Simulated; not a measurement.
Run report: BN$_{2}$H$_{6}$F, molecular dynamics (part 1 of 3)

- system: BN$_{2}$H$_{6}$F
- method: RKS B3LYP/6-31G*

It belongs to a series of runs on one base structure; here: dynamics from the highest image of the converged band. Figures and captions count atoms from 1; the log counts them from 0 in places.

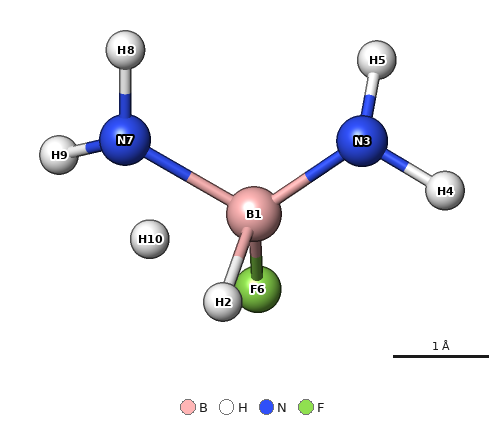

Figure 1. The structure as given in the input (ball-and-stick view, seen on its broad side; atoms are numbered from 1 in the order of the input).

The input
```yaml
crystal:
  periodic: [false, false, false]
  atoms:
    - { symbol: B, position_ang: [0.138375, 0.401054, -0.008557] }
    - { symbol: H, position_ang: [-0.147858, -0.339157, 1.182527] }
    - { symbol: "N", position_ang: [1.498464, 0.022983, -0.389257] }
    - { symbol: H, position_ang: [1.573401, -0.914661, -0.773098] }
    - { symbol: H, position_ang: [1.904477, 0.671335, -1.061217] }
    - { symbol: F, position_ang: [-0.969244, 0.178759, -0.791287] }
    - { symbol: "N", position_ang: [0.077013, 1.793944, 0.714071] }
    - { symbol: H, position_ang: [0.930143, 2.328294, 0.832443] }
    - { symbol: H, position_ang: [-0.745679, 2.365396, 0.556233] }
    - { symbol: H, position_ang: [-0.118591, 0.654755, 1.410442] }
basis:
  gaussian: { orbitals: "6-31G*" }
hamiltonian:
  xc: b3lyp
md:
  timestep: 0.5
  n_steps: 200
  ensemble: nve
  temperature: 100.0
  initial_velocities: maxwell_boltzmann
  seed: 2596
```

Launch command:
```bash
dft run input.yaml --threads 1 --pin off --max-ram 2048MiB --backend cpu --events-out ev --progress --plain --runs-dir out
```

The program's output
```
Engine: dft, aarch64-unknown-linux-gnu
Functional definition: B3LYP
  parameter a0 = 0.2
  parameter ax = 0.72
  parameter ac = 0.81
  exchange = (1 - a0 - ax)*slater_x + ax*b88_x + a0*exact_x
  correlation = (1 - ac)*vwn_rpa_c + ac*lyp_c
826 factors; integrals over basis functions are off by at most 5.1e-4 eV
mean field evaluation 1: about -6462.5224 eV, gradient 7.1e1 eV
mean field evaluation 2: about -6453.5580 eV, gradient 9.4e1 eV
mean field evaluation 4: about -6471.6947 eV, gradient 4.1e0 eV
mean field evaluation 8: about -6471.7360 eV, gradient 2.9e-2 eV
mean field -6471.73601986 eV, -237.8319120296 hartree, gradient 5.2e-5 eV, S^2 0.000000; 0 other end points of the search recorded, 0 dependent functions left out
the calculation of the forces begins
reference -6471.73620213 eV, -237.8319187280 hartree; 17, 17 occupied and 55, 55 virtual orbitals, 826 factors
md step     0: t =     0.00 fs  T =   100.0 K  F+E_penalty+E_count = -6471.73601986 eV  E_kin = 0.103408 eV  conserved = -6471.63261186 eV  (23 SCF iters)
these checks for a lower state are left out or cut short: starts, cluster_reference, orbital_swaps, neighbouring_geometries, increment
826 factors; integrals over basis functions are off by at most 5.1e-4 eV
mean field evaluation 16: about -6471.7213 eV, gradient 1.4e-3 eV
mean field -6471.73378275 eV, -237.8318298173 hartree, gradient 5.0e-5 eV, S^2 0.000000; 0 other end points of the search recorded, 0 dependent functions left out
the calculation of the forces begins
reference -6471.73396514 eV, -237.8318365200 hartree; 17, 17 occupied and 55, 55 virtual orbitals, 826 factors
md step     1: t =     0.50 fs  T =    97.9 K  F+E_penalty+E_count = -6471.73378275 eV  E_kin = 0.101227 eV  conserved = -6471.63255592 eV  (26 SCF iters)
[... from here on the SCF iterations and repeated set-up lines of each step are left out, up to the last step ...]
md step     2: t =     1.00 fs  T =    92.5 K  F+E_penalty+E_count = -6471.72812731 eV  E_kin = 0.095700 eV  conserved = -6471.63242696 eV  (25 SCF iters)
md step     3: t =     1.50 fs  T =    85.8 K  F+E_penalty+E_count = -6471.72103603 eV  E_kin = 0.088758 eV  conserved = -6471.63227793 eV  (25 SCF iters)
md step     4: t =     2.00 fs  T =    79.9 K  F+E_penalty+E_count = -6471.71481306 eV  E_kin = 0.082645 eV  conserved = -6471.63216811 eV  (25 SCF iters)
md step     5: t =     2.50 fs  T =    76.4 K  F+E_penalty+E_count = -6471.71116891 eV  E_kin = 0.079033 eV  conserved = -6471.63213603 eV  (24 SCF iters)
md step     6: t =     3.00 fs  T =    75.9 K  F+E_penalty+E_count = -6471.71062397 eV  E_kin = 0.078442 eV  conserved = -6471.63218208 eV  (24 SCF iters)
md step     7: t =     3.50 fs  T =    77.6 K  F+E_penalty+E_count = -6471.71249700 eV  E_kin = 0.080226 eV  conserved = -6471.63227062 eV  (25 SCF iters)
md step     8: t =     4.00 fs  T =    80.4 K  F+E_penalty+E_count = -6471.71545125 eV  E_kin = 0.083102 eV  conserved = -6471.63234877 eV  (26 SCF iters)
md step     9: t =     4.50 fs  T =    83.1 K  F+E_penalty+E_count = -6471.71831360 eV  E_kin = 0.085943 eV  conserved = -6471.63237025 eV  (25 SCF iters)
md step    10: t =     5.00 fs  T =    85.6 K  F+E_penalty+E_count = -6471.72079833 eV  E_kin = 0.088485 eV  conserved = -6471.63231354 eV  (25 SCF iters)
md step    11: t =     5.50 fs  T =    88.6 K  F+E_penalty+E_count = -6471.72384918 eV  E_kin = 0.091660 eV  conserved = -6471.63218895 eV  (26 SCF iters)
md step    12: t =     6.00 fs  T =    94.2 K  F+E_penalty+E_count = -6471.72947373 eV  E_kin = 0.097437 eV  conserved = -6471.63203700 eV  (25 SCF iters)
md step    13: t =     6.50 fs  T =   104.6 K  F+E_penalty+E_count = -6471.74011123 eV  E_kin = 0.108197 eV  conserved = -6471.63191383 eV  (24 SCF iters)
md step    14: t =     7.00 fs  T =   121.7 K  F+E_penalty+E_count = -6471.75776251 eV  E_kin = 0.125894 eV  conserved = -6471.63186827 eV  (24 SCF iters)
md step    15: t =     7.50 fs  T =   146.3 K  F+E_penalty+E_count = -6471.78324499 eV  E_kin = 0.151327 eV  conserved = -6471.63191812 eV  (25 SCF iters)
md step    16: t =     8.00 fs  T =   177.8 K  F+E_penalty+E_count = -6471.81592808 eV  E_kin = 0.183887 eV  conserved = -6471.63204126 eV  (24 SCF iters)
md step    17: t =     8.50 fs  T =   214.6 K  F+E_penalty+E_count = -6471.85408787 eV  E_kin = 0.221902 eV  conserved = -6471.63218597 eV  (24 SCF iters)
md step    18: t =     9.00 fs  T =   254.7 K  F+E_penalty+E_count = -6471.89572019 eV  E_kin = 0.263426 eV  conserved = -6471.63229378 eV  (24 SCF iters)
md step    19: t =     9.50 fs  T =   297.0 K  F+E_penalty+E_count = -6471.93945610 eV  E_kin = 0.307134 eV  conserved = -6471.63232202 eV  (24 SCF iters)
md step    20: t =    10.00 fs  T =   341.3 K  F+E_penalty+E_count = -6471.98522153 eV  E_kin = 0.352963 eV  conserved = -6471.63225847 eV  (24 SCF iters)
md step    21: t =    10.50 fs  T =   389.0 K  F+E_penalty+E_count = -6472.03439840 eV  E_kin = 0.402270 eV  conserved = -6471.63212843 eV  (24 SCF iters)
md step    22: t =    11.00 fs  T =   442.3 K  F+E_penalty+E_count = -6472.08937961 eV  E_kin = 0.457387 eV  conserved = -6471.63199284 eV  (24 SCF iters)
md step    23: t =    11.50 fs  T =   503.5 K  F+E_penalty+E_count = -6472.15257416 eV  E_kin = 0.520645 eV  conserved = -6471.63192956 eV  (25 SCF iters)
md step    24: t =    12.00 fs  T =   573.6 K  F+E_penalty+E_count = -6472.22517774 eV  E_kin = 0.593181 eV  conserved = -6471.63199691 eV  (24 SCF iters)
md step    25: t =    12.50 fs  T =   651.9 K  F+E_penalty+E_count = -6472.30628804 eV  E_kin = 0.674095 eV  conserved = -6471.63219315 eV  (24 SCF iters)
md step    26: t =    13.00 fs  T =   735.4 K  F+E_penalty+E_count = -6472.39295016 eV  E_kin = 0.760501 eV  conserved = -6471.63244926 eV  (24 SCF iters)
md step    27: t =    13.50 fs  T =   820.6 K  F+E_penalty+E_count = -6472.48124208 eV  E_kin = 0.848579 eV  conserved = -6471.63266326 eV  (24 SCF iters)
md step    28: t =    14.00 fs  T =   904.3 K  F+E_penalty+E_count = -6472.56785643 eV  E_kin = 0.935097 eV  conserved = -6471.63275909 eV  (24 SCF iters)
md step    29: t =    14.50 fs  T =   985.0 K  F+E_penalty+E_count = -6472.65129961 eV  E_kin = 1.018575 eV  conserved = -6471.63272419 eV  (24 SCF iters)
md step    30: t =    15.00 fs  T =  1063.3 K  F+E_penalty+E_count = -6472.73210401 eV  E_kin = 1.099491 eV  conserved = -6471.63261284 eV  (24 SCF iters)
md step    31: t =    15.50 fs  T =  1140.6 K  F+E_penalty+E_count = -6472.81200975 eV  E_kin = 1.179495 eV  conserved = -6471.63251446 eV  (24 SCF iters)
md step    32: t =    16.00 fs  T =  1218.5 K  F+E_penalty+E_count = -6472.89258168 eV  E_kin = 1.260072 eV  conserved = -6471.63251008 eV  (24 SCF iters)
md step    33: t =    16.50 fs  T =  1297.1 K  F+E_penalty+E_count = -6472.97395132 eV  E_kin = 1.341320 eV  conserved = -6471.63263174 eV  (24 SCF iters)
md step    34: t =    17.00 fs  T =  1374.6 K  F+E_penalty+E_count = -6473.05431562 eV  E_kin = 1.421471 eV  conserved = -6471.63284420 eV  (24 SCF iters)
md step    35: t =    17.50 fs  T =  1448.1 K  F+E_penalty+E_count = -6473.13047546 eV  E_kin = 1.497416 eV  conserved = -6471.63305957 eV  (24 SCF iters)
md step    36: t =    18.00 fs  T =  1514.4 K  F+E_penalty+E_count = -6473.19917540 eV  E_kin = 1.565991 eV  conserved = -6471.63318437 eV  (23 SCF iters)
md step    37: t =    18.50 fs  T =  1571.8 K  F+E_penalty+E_count = -6473.25852501 eV  E_kin = 1.625351 eV  conserved = -6471.63317433 eV  (24 SCF iters)
md step    38: t =    19.00 fs  T =  1620.4 K  F+E_penalty+E_count = -6473.30866608 eV  E_kin = 1.675605 eV  conserved = -6471.63306121 eV  (24 SCF iters)
md step    39: t =    19.50 fs  T =  1661.7 K  F+E_penalty+E_count = -6473.35129559 eV  E_kin = 1.718370 eV  conserved = -6471.63292517 eV  (24 SCF iters)
md step    40: t =    20.00 fs  T =  1697.8 K  F+E_penalty+E_count = -6473.38847112 eV  E_kin = 1.755642 eV  conserved = -6471.63282911 eV  (25 SCF iters)
md step    41: t =    20.50 fs  T =  1729.9 K  F+E_penalty+E_count = -6473.42165049 eV  E_kin = 1.788869 eV  conserved = -6471.63278154 eV  (24 SCF iters)
md step    42: t =    21.00 fs  T =  1758.8 K  F+E_penalty+E_count = -6473.45152901 eV  E_kin = 1.818773 eV  conserved = -6471.63275647 eV  (24 SCF iters)
md step    43: t =    21.50 fs  T =  1784.9 K  F+E_penalty+E_count = -6473.47843155 eV  E_kin = 1.845704 eV  conserved = -6471.63272799 eV  (24 SCF iters)
md step    44: t =    22.00 fs  T =  1808.4 K  F+E_penalty+E_count = -6473.50270543 eV  E_kin = 1.870011 eV  conserved = -6471.63269487 eV  (25 SCF iters)
md step    45: t =    22.50 fs  T =  1829.8 K  F+E_penalty+E_count = -6473.52477924 eV  E_kin = 1.892112 eV  conserved = -6471.63266697 eV  (25 SCF iters)
md step    46: t =    23.00 fs  T =  1849.4 K  F+E_penalty+E_count = -6473.54504196 eV  E_kin = 1.912397 eV  conserved = -6471.63264538 eV  (24 SCF iters)
md step    47: t =    23.50 fs  T =  1867.5 K  F+E_penalty+E_count = -6473.56379985 eV  E_kin = 1.931171 eV  conserved = -6471.63262861 eV  (28 SCF iters)
md step    48: t =    24.00 fs  T =  1884.5 K  F+E_penalty+E_count = -6473.58129066 eV  E_kin = 1.948675 eV  conserved = -6471.63261542 eV  (28 SCF iters)
md step    49: t =    24.50 fs  T =  1900.3 K  F+E_penalty+E_count = -6473.59771105 eV  E_kin = 1.965110 eV  conserved = -6471.63260152 eV  (27 SCF iters)
md step    50: t =    25.00 fs  T =  1915.4 K  F+E_penalty+E_count = -6473.61329045 eV  E_kin = 1.980711 eV  conserved = -6471.63257967 eV  (23 SCF iters)
md step    51: t =    25.50 fs  T =  1930.1 K  F+E_penalty+E_count = -6473.62838214 eV  E_kin = 1.995830 eV  conserved = -6471.63255200 eV  (24 SCF iters)
md step    52: t =    26.00 fs  T =  1944.6 K  F+E_penalty+E_count = -6473.64343924 eV  E_kin = 2.010906 eV  conserved = -6471.63253279 eV  (24 SCF iters)
md step    53: t =    26.50 fs  T =  1959.4 K  F+E_penalty+E_count = -6473.65876749 eV  E_kin = 2.026215 eV  conserved = -6471.63255287 eV  (24 SCF iters)
md step    54: t =    27.00 fs  T =  1974.1 K  F+E_penalty+E_count = -6473.67403113 eV  E_kin = 2.041392 eV  conserved = -6471.63263922 eV  (24 SCF iters)
md step    55: t =    27.50 fs  T =  1987.3 K  F+E_penalty+E_count = -6473.68783652 eV  E_kin = 2.055055 eV  conserved = -6471.63278111 eV  (24 SCF iters)
md step    56: t =    28.00 fs  T =  1996.9 K  F+E_penalty+E_count = -6473.69792048 eV  E_kin = 2.065004 eV  conserved = -6471.63291633 eV  (24 SCF iters)
md step    57: t =    28.50 fs  T =  2000.9 K  F+E_penalty+E_count = -6473.70211071 eV  E_kin = 2.069142 eV  conserved = -6471.63296860 eV  (24 SCF iters)
md step    58: t =    29.00 fs  T =  1998.5 K  F+E_penalty+E_count = -6473.69948318 eV  E_kin = 2.066579 eV  conserved = -6471.63290414 eV  (25 SCF iters)
md step    59: t =    29.50 fs  T =  1990.3 K  F+E_penalty+E_count = -6473.69087233 eV  E_kin = 2.058115 eV  conserved = -6471.63275733 eV  (25 SCF iters)
md step    60: t =    30.00 fs  T =  1978.3 K  F+E_penalty+E_count = -6473.67837411 eV  E_kin = 2.045769 eV  conserved = -6471.63260533 eV  (24 SCF iters)
md step    61: t =    30.50 fs  T =  1964.7 K  F+E_penalty+E_count = -6473.66418818 eV  E_kin = 2.031664 eV  conserved = -6471.63252420 eV  (24 SCF iters)
md step    62: t =    31.00 fs  T =  1950.4 K  F+E_penalty+E_count = -6473.64947117 eV  E_kin = 2.016921 eV  conserved = -6471.63254990 eV  (25 SCF iters)
md step    63: t =    31.50 fs  T =  1935.2 K  F+E_penalty+E_count = -6473.63380503 eV  E_kin = 2.001147 eV  conserved = -6471.63265849 eV  (24 SCF iters)
md step    64: t =    32.00 fs  T =  1917.5 K  F+E_penalty+E_count = -6473.61557390 eV  E_kin = 1.982799 eV  conserved = -6471.63277459 eV  (24 SCF iters)
md step    65: t =    32.50 fs  T =  1895.7 K  F+E_penalty+E_count = -6473.59311474 eV  E_kin = 1.960305 eV  conserved = -6471.63280971 eV  (24 SCF iters)
md step    66: t =    33.00 fs  T =  1869.6 K  F+E_penalty+E_count = -6473.56607160 eV  E_kin = 1.933362 eV  conserved = -6471.63270993 eV  (25 SCF iters)
md step    67: t =    33.50 fs  T =  1840.9 K  F+E_penalty+E_count = -6473.53618026 eV  E_kin = 1.903681 eV  conserved = -6471.63249961 eV  (25 SCF iters)
md step    68: t =    34.00 fs  T =  1812.8 K  F+E_penalty+E_count = -6473.50686144 eV  E_kin = 1.874585 eV  conserved = -6471.63227656 eV  (28 SCF iters)
md step    69: t =    34.50 fs  T =  1788.6 K  F+E_penalty+E_count = -6473.48170658 eV  E_kin = 1.849555 eV  conserved = -6471.63215158 eV  (28 SCF iters)
md step    70: t =    35.00 fs  T =  1770.3 K  F+E_penalty+E_count = -6473.46278653 eV  E_kin = 1.830617 eV  conserved = -6471.63216929 eV  (24 SCF iters)
md step    71: t =    35.50 fs  T =  1757.8 K  F+E_penalty+E_count = -6473.44996828 eV  E_kin = 1.817690 eV  conserved = -6471.63227838 eV  (24 SCF iters)
md step    72: t =    36.00 fs  T =  1749.6 K  F+E_penalty+E_count = -6473.44165362 eV  E_kin = 1.809269 eV  conserved = -6471.63238426 eV  (24 SCF iters)
md step    73: t =    36.50 fs  T =  1744.3 K  F+E_penalty+E_count = -6473.43619487 eV  E_kin = 1.803773 eV  conserved = -6471.63242165 eV  (24 SCF iters)
md step    74: t =    37.00 fs  T =  1741.2 K  F+E_penalty+E_count = -6473.43291025 eV  E_kin = 1.800525 eV  conserved = -6471.63238510 eV  (24 SCF iters)
md step    75: t =    37.50 fs  T =  1740.6 K  F+E_penalty+E_count = -6473.43221219 eV  E_kin = 1.799902 eV  conserved = -6471.63231031 eV  (24 SCF iters)
md step    76: t =    38.00 fs  T =  1743.4 K  F+E_penalty+E_count = -6473.43507539 eV  E_kin = 1.802830 eV  conserved = -6471.63224581 eV  (24 SCF iters)
md step    77: t =    38.50 fs  T =  1750.4 K  F+E_penalty+E_count = -6473.44230802 eV  E_kin = 1.810083 eV  conserved = -6471.63222524 eV  (24 SCF iters)
md step    78: t =    39.00 fs  T =  1761.7 K  F+E_penalty+E_count = -6473.45402401 eV  E_kin = 1.821761 eV  conserved = -6471.63226257 eV  (24 SCF iters)
md step    79: t =    39.50 fs  T =  1776.6 K  F+E_penalty+E_count = -6473.46945585 eV  E_kin = 1.837106 eV  conserved = -6471.63234992 eV  (24 SCF iters)
md step    80: t =    40.00 fs  T =  1793.6 K  F+E_penalty+E_count = -6473.48713889 eV  E_kin = 1.854682 eV  conserved = -6471.63245648 eV  (24 SCF iters)
md step    81: t =    40.50 fs  T =  1811.2 K  F+E_penalty+E_count = -6473.50543738 eV  E_kin = 1.872896 eV  conserved = -6471.63254178 eV  (24 SCF iters)
md step    82: t =    41.00 fs  T =  1828.3 K  F+E_penalty+E_count = -6473.52317050 eV  E_kin = 1.890586 eV  conserved = -6471.63258454 eV  (24 SCF iters)
md step    83: t =    41.50 fs  T =  1844.5 K  F+E_penalty+E_count = -6473.53991151 eV  E_kin = 1.907312 eV  conserved = -6471.63259933 eV  (24 SCF iters)
md step    84: t =    42.00 fs  T =  1859.7 K  F+E_penalty+E_count = -6473.55574353 eV  E_kin = 1.923128 eV  conserved = -6471.63261540 eV  (24 SCF iters)
md step    85: t =    42.50 fs  T =  1874.3 K  F+E_penalty+E_count = -6473.57079232 eV  E_kin = 1.938153 eV  conserved = -6471.63263935 eV  (25 SCF iters)
md step    86: t =    43.00 fs  T =  1888.1 K  F+E_penalty+E_count = -6473.58507845 eV  E_kin = 1.952428 eV  conserved = -6471.63265054 eV  (24 SCF iters)
md step    87: t =    43.50 fs  T =  1901.4 K  F+E_penalty+E_count = -6473.59880225 eV  E_kin = 1.966179 eV  conserved = -6471.63262294 eV  (24 SCF iters)
md step    88: t =    44.00 fs  T =  1914.8 K  F+E_penalty+E_count = -6473.61267041 eV  E_kin = 1.980106 eV  conserved = -6471.63256424 eV  (24 SCF iters)
md step    89: t =    44.50 fs  T =  1929.5 K  F+E_penalty+E_count = -6473.62778212 eV  E_kin = 1.995273 eV  conserved = -6471.63250897 eV  (24 SCF iters)
md step    90: t =    45.00 fs  T =  1946.3 K  F+E_penalty+E_count = -6473.64511992 eV  E_kin = 2.012630 eV  conserved = -6471.63248993 eV  (25 SCF iters)
md step    91: t =    45.50 fs  T =  1965.5 K  F+E_penalty+E_count = -6473.66500499 eV  E_kin = 2.032475 eV  conserved = -6471.63252949 eV  (24 SCF iters)
md step    92: t =    46.00 fs  T =  1986.4 K  F+E_penalty+E_count = -6473.68675713 eV  E_kin = 2.054131 eV  conserved = -6471.63262637 eV  (24 SCF iters)
md step    93: t =    46.50 fs  T =  2007.6 K  F+E_penalty+E_count = -6473.70872903 eV  E_kin = 2.075975 eV  conserved = -6471.63275360 eV  (24 SCF iters)
md step    94: t =    47.00 fs  T =  2026.8 K  F+E_penalty+E_count = -6473.72876406 eV  E_kin = 2.095903 eV  conserved = -6471.63286144 eV  (24 SCF iters)
md step    95: t =    47.50 fs  T =  2042.5 K  F+E_penalty+E_count = -6473.74499605 eV  E_kin = 2.112097 eV  conserved = -6471.63289937 eV  (24 SCF iters)
md step    96: t =    48.00 fs  T =  2053.8 K  F+E_penalty+E_count = -6473.75666988 eV  E_kin = 2.123825 eV  conserved = -6471.63284493 eV  (24 SCF iters)
md step    97: t =    48.50 fs  T =  2061.5 K  F+E_penalty+E_count = -6473.76445929 eV  E_kin = 2.131718 eV  conserved = -6471.63274091 eV  (24 SCF iters)
md step    98: t =    49.00 fs  T =  2066.7 K  F+E_penalty+E_count = -6473.76981526 eV  E_kin = 2.137136 eV  conserved = -6471.63267958 eV  (24 SCF iters)
md step    99: t =    49.50 fs  T =  2070.3 K  F+E_penalty+E_count = -6473.77359410 eV  E_kin = 2.140858 eV  conserved = -6471.63273576 eV  (24 SCF iters)
md step   100: t =    50.00 fs  T =  2071.5 K  F+E_penalty+E_count = -6473.77495071 eV  E_kin = 2.142050 eV  conserved = -6471.63290046 eV  (23 SCF iters)
md step   101: t =    50.50 fs  T =  2067.9 K  F+E_penalty+E_count = -6473.77147510 eV  E_kin = 2.138394 eV  conserved = -6471.63308114 eV  (23 SCF iters)
md step   102: t =    51.00 fs  T =  2057.3 K  F+E_penalty+E_count = -6473.76055111 eV  E_kin = 2.127376 eV  conserved = -6471.63317520 eV  (24 SCF iters)
md step   103: t =    51.50 fs  T =  2038.3 K  F+E_penalty+E_count = -6473.74088493 eV  E_kin = 2.107746 eV  conserved = -6471.63313911 eV  (24 SCF iters)
md step   104: t =    52.00 fs  T =  2011.6 K  F+E_penalty+E_count = -6473.71315841 eV  E_kin = 2.080152 eV  conserved = -6471.63300607 eV  (24 SCF iters)
md step   105: t =    52.50 fs  T =  1979.2 K  F+E_penalty+E_count = -6473.67953470 eV  E_kin = 2.046684 eV  conserved = -6471.63285034 eV  (24 SCF iters)
md step   106: t =    53.00 fs  T =  1943.5 K  F+E_penalty+E_count = -6473.64252138 eV  E_kin = 2.009783 eV  conserved = -6471.63273870 eV  (24 SCF iters)
md step   107: t =    53.50 fs  T =  1906.3 K  F+E_penalty+E_count = -6473.60392830 eV  E_kin = 1.971230 eV  conserved = -6471.63269847 eV  (24 SCF iters)
```

Time and hardware: the B3LYP/6-31G* dynamics run behind this (10 atoms in its input) took 5.9 min of wall time on one thread of Arm Neoverse V2, with a peak memory of 0.13 GiB. The host was shared, and the program was a development build.
